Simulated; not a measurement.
# Infrared lines of AlH₃

AlH₃ (space group Pm3̄m, No. 221), a = 3.383 Å. The modes were computed with LDA by linear response (a plane-wave cutoff of 1007 eV and 12 × 12 × 12 k-points), at the computed lattice constants. Each line is drawn with a width of 8 cm⁻¹, chosen for the plot; the lines are those of transverse modes, and the longitudinal ones of polar modes lie higher.

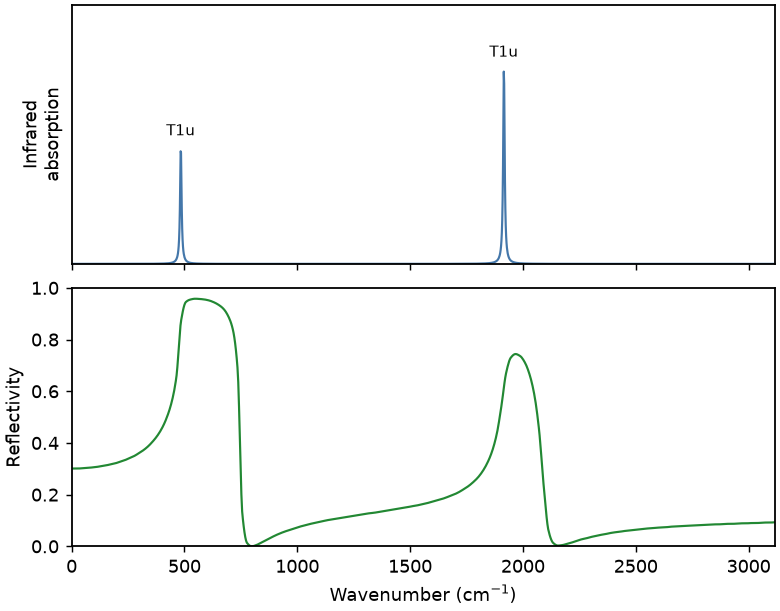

## Questions

1. At which wavenumber is the strongest infrared line?
2. How many lines does the infrared spectrum show, counting those above 3 % of the strongest?

## Answers

1. 1915.6 cm⁻¹.
2. Two, although there are 9 optical modes at the zone centre.

More than 80 % of the light is reflected from about 480 to 720 cm⁻¹: the reststrahlen band. The reflectivity treats each mode as an oscillator whose damping is assumed to be 2 % of its frequency.

The structure was drawn up for calculations; no measured crystal of this kind stands behind it.

The run (DFPT phonons and Raman tensors, LDA, AlH3, 4 atoms, k-mesh 12×12×12, cutoff 1006.8 eV) took 2.3 min on 2 threads of Intel Xeon at 2.70GHz, shared host.
